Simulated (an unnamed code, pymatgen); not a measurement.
**Indexing a powder pattern**

Radiation: neutrons of λ = 1.494 Å. One phase. It contains Tl, Cu, Mn and S. Its calculated density is 5.10 g/cm³.

Calculated pattern (pymatgen): kinematic powder neutron diffraction, constant wavelength, bound coherent scattering lengths of natural elements, Lorentz factor 1/(sin² θ cos θ), nuclear scattering alone, no thermal factor. In this Laue class inequivalent planes fall at the same angle; a line is named by one strong member, which may differ between radiations. Listed are lines of intensity 1 or more between 0° and 50°.

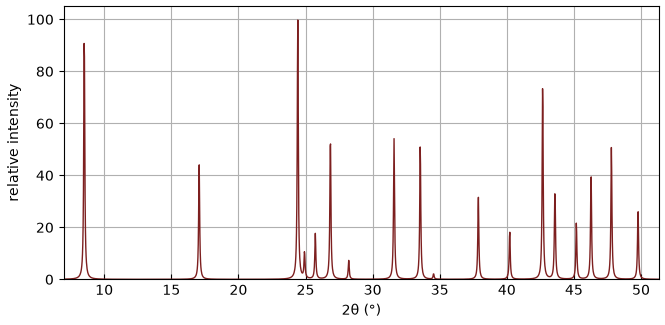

```csv
2θ (°),I
8.513,95.2
17.074,44.9
24.422,100.0
24.926,10.1
25.731,17.5
26.853,55.6
28.219,7.2
31.596,54.1
33.550,51.8
34.542,2.1
37.877,31.9
40.215,18.7
42.671,75.6
43.568,12.3
43.594,24.5
45.182,21.8
46.276,41.3
47.793,51.0
49.776,27.2
```

Q: What are the crystal system, the lattice parameters and the possible space groups?

The lines index on hexagonal axes, where 1/d² = 4(h² + hk + k²)/(3a²) + l²/c². Least squares over the listed lines gives 4/(3a²) = 0.079074 and 1/c² = 0.001097 Å⁻².

| 2θ (°) | 1/d² obs | hkl | 1/d² calc |
| --- | --- | --- | --- |
| 8.513 | 0.00987 | 003 | 0.00987 |
| 17.074 | 0.03949 | 006 | 0.03949 |
| 24.422 | 0.08017 | 101 | 0.08017 |
| 24.926 | 0.08346 | 012 | 0.08346 |
| 25.731 | 0.08885 | 009 | 0.08885 |
| 26.853 | 0.09662 | 104 | 0.09663 |
| 28.219 | 0.10650 | 015 | 0.10650 |
| 31.596 | 0.13283 | 107 | 0.13282 |
| 33.550 | 0.14928 | 018 | 0.14928 |
| 34.542 | 0.15796 | 0 0 12 | 0.15796 |
| 37.877 | 0.18877 | 1 0 10 | 0.18877 |
| 40.215 | 0.21180 | 0 1 11 | 0.21180 |
| 42.671 | 0.23722 | 110 | 0.23722 |
| 43.568 | 0.24681 | 0 0 15 | 0.24681 |
| 43.594 | 0.24709 | 113 | 0.24709 |
| 45.182 | 0.26446 | 1 0 13 | 0.26446 |
| 46.276 | 0.27671 | 116 | 0.27671 |
| 47.793 | 0.29407 | 0 1 14 | 0.29407 |
| 49.776 | 0.31740 | 021 | 0.31739 |

Cell: a = 4.1063 Å, c = 30.1932 Å; volume 440.9 Å³.

All indices obey -h+k+l=3n, so the lattice is rhombohedrally centred (R). The space group sets no further condition on zones or rows. Absences alone leave R3, R-3, R32, R3m and R-3m; intensities must choose among them.

The cell's mass is ρV/1.6605 = 1353 u, which 3 × MnTlCuS4 (451.13 u each) matches.

The pattern was computed from this structure, MnTlCuS4, R3m (no. 160):

| site | atom | x | y | z |
| --- | --- | --- | --- | --- |
| 3a | Tl | 2/3 | 1/3 | 0.1296 |
| 3a | Cu | 0 | 0 | 0.0078 |
| 3a | Mn | 1/3 | 2/3 | 0.2561 |
| 3a | S | 2/3 | 1/3 | 0.2623 |
| 3a | S | 2/3 | 1/3 | 0.0001 |
| 3a | S | 0 | 0 | 0.0834 |
| 3a | S | 1/3 | 2/3 | 0.1807 |

A made-up structure: cell and coordinates come from a PBE relaxation of a made-up starting structure.

Run times and hardware (MnTlCuS4), all on 4 threads of AMD EPYC 9R14 (Zen 4), shared host:

| program | run | level | atoms | k-mesh | cutoff | wall time |
| --- | --- | --- | --- | --- | --- | --- |
| pymatgen | neutron powder pattern | – | – | – | – | 1.1 s |
| unnamed code | cell relaxation | PBE, spin-polarised | 7 | 8×8×8 | 420 eV | 2.8 min |

[Logs are printed without paths, hosts, clocks, repeated set-up lines and the standing remarks that a program may print on its own settings, such as how far it seeks lower states.]

[A formula made up here can match a known compound.]
